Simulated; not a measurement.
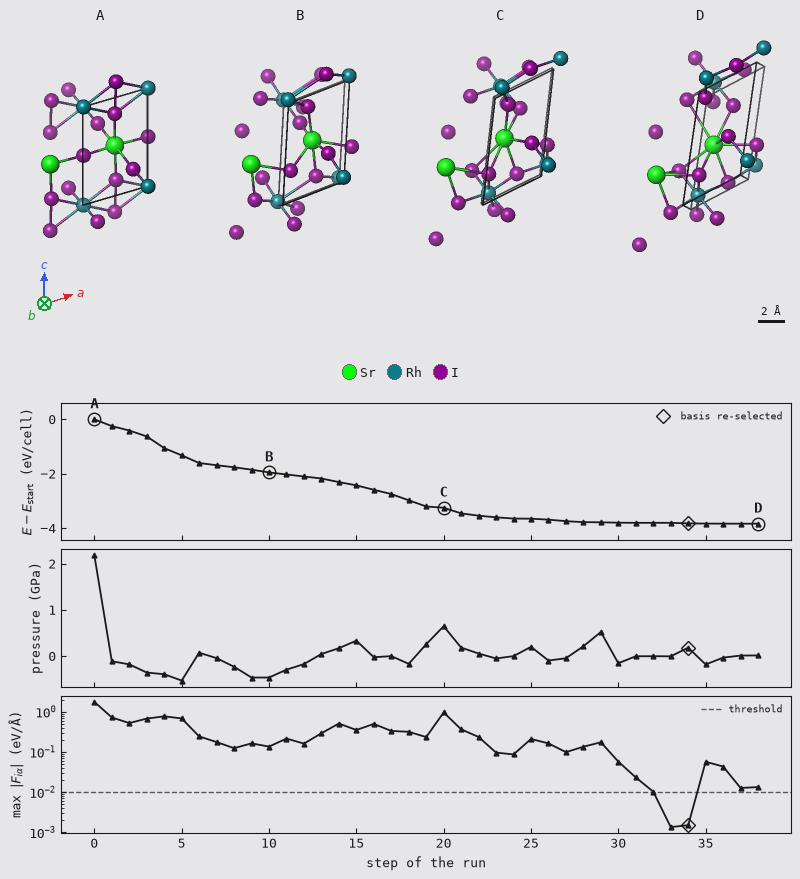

Frames of a relaxation of a crystal of SrRhI₅ (built on the AlCrF5-71 type type), marked on the history of the run. Style: ball-and-stick. Shown: the cell of the calculation, reduced to other axes, along the b axis. Lengths and directions refer to the drawn axes.

Case: shaken.

These are results of an electronic-structure code, DFT, PBEsol, plane waves, PAW, not measurements.

Input
```yaml
crystal:
  lattice:
    - [-2.7379626141, 4.7840668152, 5.7189778822]
    - [2.8111891137, -4.7944696461, 5.7637476643]
    - [2.778442738, 4.8180363718, -5.727759679]
  atoms:
    - { symbol: Sr, position: [0.503106927, 0.4956814625, 0.0093290418] }
    - { symbol: Rh, position: [0.0056965956, 0.0092700551, 0.0071511952] }
    - { symbol: I, position: [0.8268957029, 0.4938097538, 0.3308699382] }
    - { symbol: I, position: [0.1652633753, 0.5128029815, 0.6714016202] }
    - { symbol: I, position: [0.2197694876, 0.2290770489, 0.0167504774] }
    - { symbol: I, position: [0.806353997, 0.7776790825, -0.0051271532] }
    - { symbol: I, position: [0.5036139948, 0.0093568729, 0.5130271018] }
kpoints:
  mp_grid: { grid: [4, 4, 4] }
hamiltonian:
  xc: pbesol
scf:
  occupations: { method: fermi_dirac, width: 0.05 }
relax:
  f_tol: 0.01
  cell: {}
  max_steps: 120
```

Run as
```bash
dft run input.yaml --threads 4 --pin off --max-ram 4608MiB --backend cpu --events-out ev --progress --plain --runs-dir out
```

What happens along the run?

The run was cut off at its time limit before the relaxation converged, so the last structure is only a point on the way. Over 37 accepted moves (38 points after the start) the energy falls by 3.833 eV per cell of the calculation. The largest force component goes from 1.8 to 0.013 eV/Å. Pressure: 2.18 GPa at the start and 0.02 GPa at the end. The SCF was repeated once at an unchanged geometry on a basis and grid sized afresh for the cell, which shifted the energy by 19.5 meV per cell of the calculation at most. The atom that moves furthest relative to the cell is I7 (1.97 Å along [1 0 −2]). By element the largest moves are I 1.97 Å, Sr 1.57 Å, Rh 1.31 Å. The drawn cell changes as follows: a 5.590 → 5.419 Å (−3.1 %), b 7.943 → 6.681 Å (−15.9 %), c 7.984 → 9.041 Å (+13.2 %), α 74.2° → 82.7°, β 69.8° → 53.2°, γ 70.3° → 66.1°; the volume changes by −23.3 %. Among the contacts that change: Sr1–I5 6.418 → 3.439 Å, Rh2–I3 3.282 → 6.011 Å, Sr1–I6 6.063 → 3.626 Å, Sr1–I4 6.475 → 4.133 Å. New bonds form, among them: Rh2–I7 (4.82 → 2.67 Å), Sr1–I5 (6.42 → 3.44 Å), Sr1–I6 (5.91 → 3.63 Å), Sr1–I6 (6.06 → 3.63 Å). Bonds break, among them: Rh2–I3 (3.28 → 6.01 Å), Sr1–I3 (3.11 → 4.79 Å). Among the angles between lasting bonds that change: I5–Sr1–I6 179.5° → 77.8°, I3–Rh2–I4 177.5° → 88.0°, Sr1–I7–Sr1 176.9° → 107.5°. The space group (tolerance 0.01 Å) goes from P1 (No. 1) to Cm (No. 8). From step 0 to 10: I7 moves most (1.43 Å), volume −2.0 %, energy −1.950 eV per cell of the calculation. From step 10 to 20: I5 moves most (1.27 Å), volume −12.2 %, energy −1.297 eV per cell of the calculation. From step 20 to 38: Sr1 moves most (1.05 Å), volume −10.8 %, energy −0.586 eV per cell of the calculation.

Run time: the PBEsol relaxation behind this (7 atoms in its input) was stopped at its time limit after 15 min of wall time on 4 threads of Arm Neoverse V1, with a peak memory of 1.1 GiB. The host was shared, so the time is rough. The program was a development build.
